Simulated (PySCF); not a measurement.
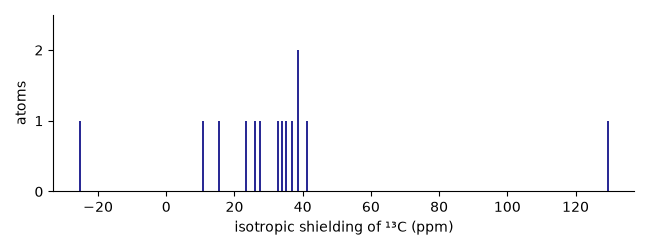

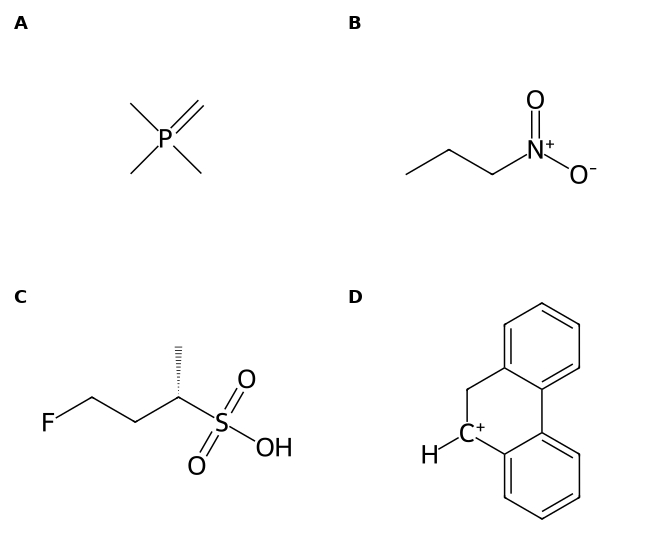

The sticks are computed shieldings of one of the molecules, for one fixed geometry (PBE0-D3(BJ)/def2-SVP) without averaging over rotations. Low shielding means a high chemical shift. Method: GIAO WP04/pcSseg-1 NMR shielding, non-relativistic, gas phase (PySCF 2.14.0).

### Match the spectrum to a structure.

D, `c1ccc2c(c1)[CH+]Cc1ccccc1-2`. Its 14 C atoms give lines at −25.4, 10.6, 15.5, 23.3, 26.1, 27.5, 32.8, 33.9, 35.2, 36.8, 38.8 (2 atoms), 41.3, 129.5 ppm.

Time and hardware: 4 timed runs behind this (WP04/pcSseg-1 NMR shielding) took 8.2 to 74 s of wall time each, on one thread of Arm Neoverse V1 or Arm Neoverse V2. Shared hosts.
